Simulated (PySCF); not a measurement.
# Ag(dadH)Br2 (C2H4AgBr2N2, doublet): electronic structure

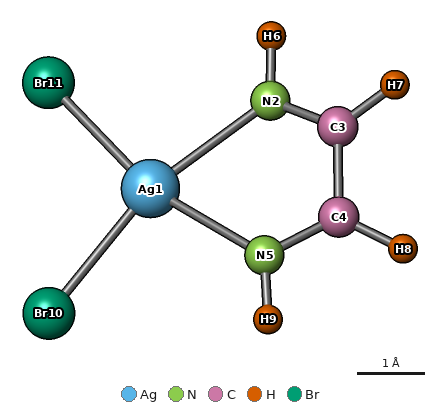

The molecule, with its atoms numbered as below. No frequency check shows the geometry to be a minimum.

Geometry (Å), atoms numbered from 1:

```
Ag1     -0.2635   -0.0012    0.0060
N2      -2.0666   -1.3507   -0.1828
C3      -3.1618   -0.7264    0.0381
C4      -3.1609    0.7150   -0.0520
N5      -2.0701    1.3396    0.1871
H6      -2.1025   -2.3617   -0.0772
H7      -4.1004   -1.2215    0.2869
H8      -4.0943    1.2102   -0.3193
H9      -2.1058    2.3512    0.0800
Br10     1.3042    1.8857   -0.0235
Br11     1.3152   -1.8793    0.0179
```

### 1. Bonding charge

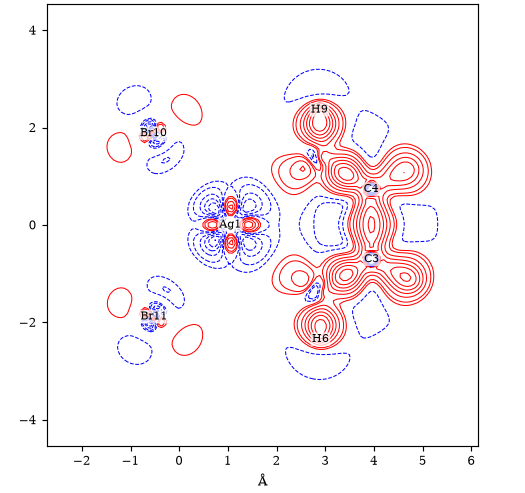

Deformation density (molecule less spherical, spin-averaged free atoms) in the plane of Ag1, C3, C4, H6, H9, Br10 and Br11; contours at ±0.05 to ±0.8 e/Å³; solid red lines: gain, dashed blue lines: loss.

Computed with PySCF, B3LYP/def2-SVP, geometry: GFN2-xTB. Core potentials replace the inner electrons of Ag; spin–orbit coupling isn't included. The stability of the open-shell solution wasn't checked. GFN2-xTB doesn't know the spin state, so this open-shell geometry is rough.

> How much density has each bond in this plane gained at its critical point, relative to the free atoms?

C3–C4: +0.63 e/Å³ at the bond critical point (bond length 1.44 Å, Mayer order 1.0). Ag1–Br10 and Ag1–Br11: +0.02 e/Å³ at the bond critical point (bond length 2.45 Å, Mayer order 0.8). In all, 2.5 electrons gather in the regions of gain relative to the promolecule. A small or negative value marks a very polar bond, one between electron-rich atoms, whose free-atom densities already overlap strongly, a long bond to a heavier atom, or a closed-shell contact such as a hydrogen bond.

> Where do the Hirshfeld charges lie?

The highest Hirshfeld charge is on Ag1 (+0.26 e), the lowest on Br10 and Br11 (−0.29 e).

### 2. Bond critical points

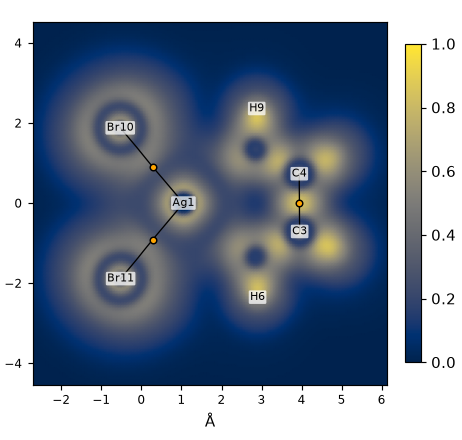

Localised orbital locator (LOL) in the plane of Ag1, C3, C4, H6, H9, Br10 and Br11, with bond paths and bond critical points (dots).

> Rank the bonds in the plane by LOL at their critical points.

C3–C4: about 0.84; Ag1–Br10 and Ag1–Br11: about 0.38. Values above 0.5 mark slow, localised electrons, as in shared pairs; low values at a critical point mark a polar or closed-shell contact whose critical point lies between the shells.

### 3. Local ionisation energy

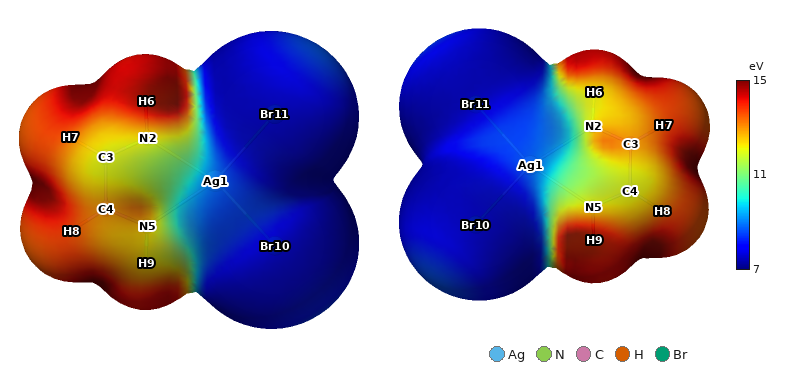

Average local ionisation energy on the surface of electron density 0.001 a.u. (back view left, front view right).

> Locate the minima of the map.

The lowest value is 7.3 eV, 2.3 Å from Br11, and at like points elsewhere. Further minima include 7.3 eV, 2.3 Å from Br10, and at like points elsewhere; 7.4 eV, 2.3 Å from Br11, and at like points elsewhere. For comparison, the highest occupied orbital lies at −6.0 eV.

### 4. Spin density

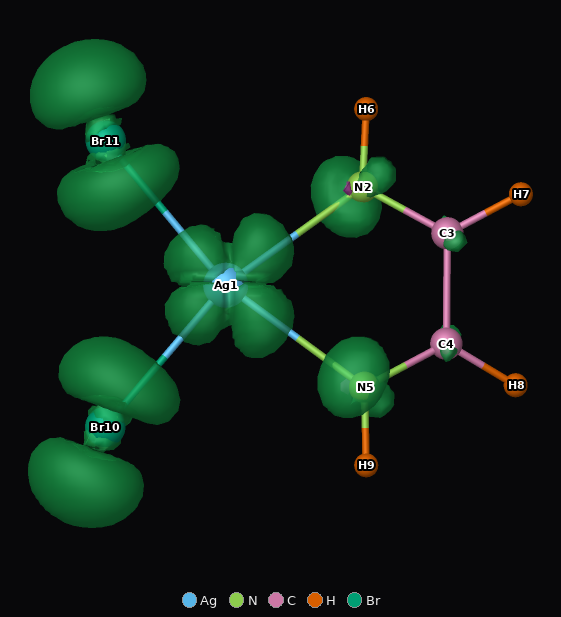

Spin density ρα − ρβ at ±0.03 e/Å³ (green: excess α, purple: excess β).

> Give the atomic spin populations that go with this picture.

Hirshfeld spin populations: Br10 and Br11 +0.29, Ag1 +0.27 and N2 and N5 +0.05. ⟨S²⟩ = 0.76, as for a pure state.

The PySCF run shown took 3.9 min on 1 thread of Intel(R) Xeon(R) Processor @ 2.50GHz (Skylake/Cascade Lake), with other jobs on the host.
